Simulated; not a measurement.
**Run report: KI, single-point calculation**

The run: single-point calculation of KI (F-43m, 2 atoms in the cell). Method and program: DFT, LDA, plane waves, PAW.

The structure was built on a prototype by a generator. The geometry comes from this level: r2SCAN.

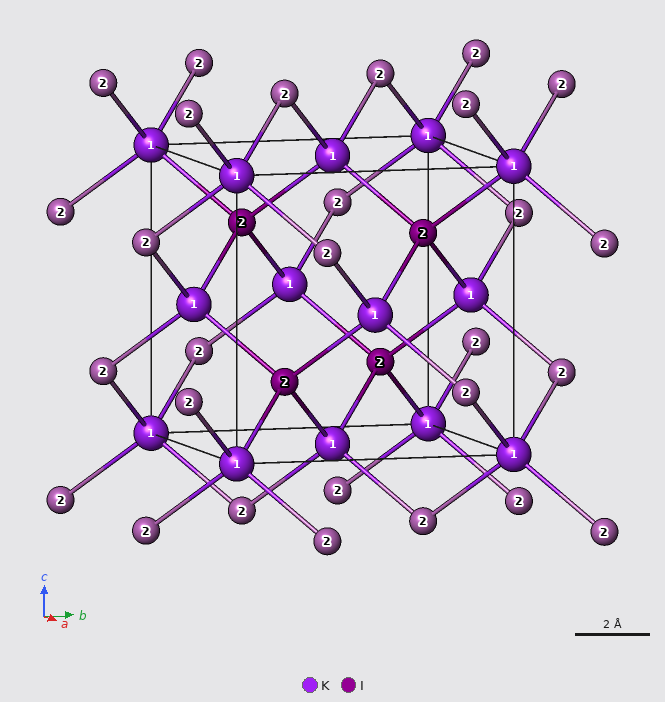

Figure 1. The input geometry (ball-and-stick view of the cell 4 times as large as that of the calculation, set on its symmetry axes, seen slightly off an axis; neighbours outside the cell are drawn fainter; atoms are numbered from 1 in the order of the input).

The input
```yaml
crystal:
  lattice:
    - [0.0, 3.96589425, 3.96589425]
    - [3.96589425, 0.0, 3.96589425]
    - [3.96589425, 3.96589425, 0.0]
  atoms:
    - { symbol: K, position: [0.0, 0.0, 0.0] }
    - { symbol: I, position: [0.25, 0.25, 0.25] }
kpoints:
  mp_grid: { grid: [4, 4, 4] }
hamiltonian:
  xc: lda
scf:
  occupations: { method: fixed }
output:
  optics:
    e_range: [0, 10]
    de: 0.05
    sigma: 0.03
    scissors: 0
    scheme: gaussian
    bands: { spectra_wanted_up_to: 10 }
    eta: 0.1
```

Machine: 4 threads of Arm Neoverse V1, 24 GiB of memory available, shared host.

Launch command:
```bash
dft run input.yaml --threads 4 --pin off --max-ram 3686MiB --backend cpu --events-out ev --progress --plain --runs-dir out
```

What the program printed
```
Error: YAML parse error: error: line 23 column 5: unknown field `eta`, expected one of e_range, de, sigma, scheme, scissors, drude_damping, nscf_kmesh, kdotp_interpolation, bands, direct_gap_floor, off_mesh_gap_check, smearing_carriers
  --> <input>:23:5
   |
21 |     scheme: gaussian
22 |     bands: { spectra_wanted_up_to: 10 }
23 |     eta: 0.1
   |     ^ unknown field `eta`, expected one of e_range, de, sigma, scheme, scissors, drude_damping, nscf_kmesh, kdotp_interpolation, bands, direct_gap_floor, off_mesh_gap_check, smearing_carriers
24 | checkpoint: { write: ck, compress: false, write_wavefunctions: false,…
   |
```

Outcome

- outcome: refused by the program
- space group (tolerance 0.01 Å): F-43m (216)

What went wrong

Some settings of this run were drawn to be unusual or wrong. The program refused the input: “YAML parse error: error: line 23 column 5: unknown field `eta`, expected one of e_range, de, sigma, scheme, scissors, drude_damping, nscf_kmesh, kdotp_interpolation, bands, direct_gap_floor, off_mesh_gap_check, smearing_carriers --> <input>:23:5 | 21 | scheme: gaussian 22 | bands: { spectra_wanted_up_to: 10 } 23 | …”

Cost: the run behind this (2 atoms in its input) lasted 0.02 s of wall time on 4 threads of Arm Neoverse V1. The machine was shared, so the time is rough. The program was a development build.
